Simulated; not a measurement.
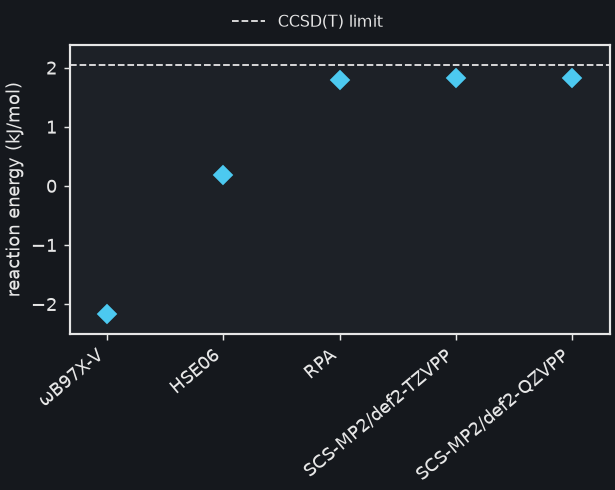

Electronic reaction energy of TiBrF₃ ([F][Ti]([F])([F])[Br]) + HCl (Cl) → TiClF₃ ([F][Ti]([F])([F])[Cl]) + HBr (Br) (SMILES in brackets) at several levels (functionals in def2-TZVPP unless a basis is named), isolated molecules at PBE0-D4 triple-zeta geometries, minima by their frequencies, no zero-point or thermal terms. The line is frozen-core CCSD(T) at the basis limit (MP2 extrapolated from triple and quadruple zeta, plus CCSD(T) less MP2 in a smaller set). RPA holds a correlation term that converges slowly with the basis, so part of the distance to the limit is basis error. No dispersion term is added to HSE06. The distance of SCS-MP2/def2-TZVPP and SCS-MP2/def2-QZVPP to the limit includes basis error.

Which level comes closest to the line (CCSD(T) limit), and which misses most?

Answer. Closest SCS-MP2/def2-QZVPP (1.8 kJ/mol), SCS-MP2/def2-TZVPP (1.8 kJ/mol) and RPA (1.8 kJ/mol), against 2.0 kJ/mol; farthest ωB97X-V (−2.2 kJ/mol).

What do zero-point energy and temperature add?

Answer. Zero-point change −0.9 kJ/mol; at 298.15 K and 1 bar the CCSD(T) limit plus thermal terms gives an enthalpy of reaction of 0.6 and a free energy of 0.5 kJ/mol (harmonic PBE0-D4 modes, ideal gas).

Note: no scalar relativity up to krypton; outer-core shells are correlated without core-valence functions, which makes the correlated values less sure.
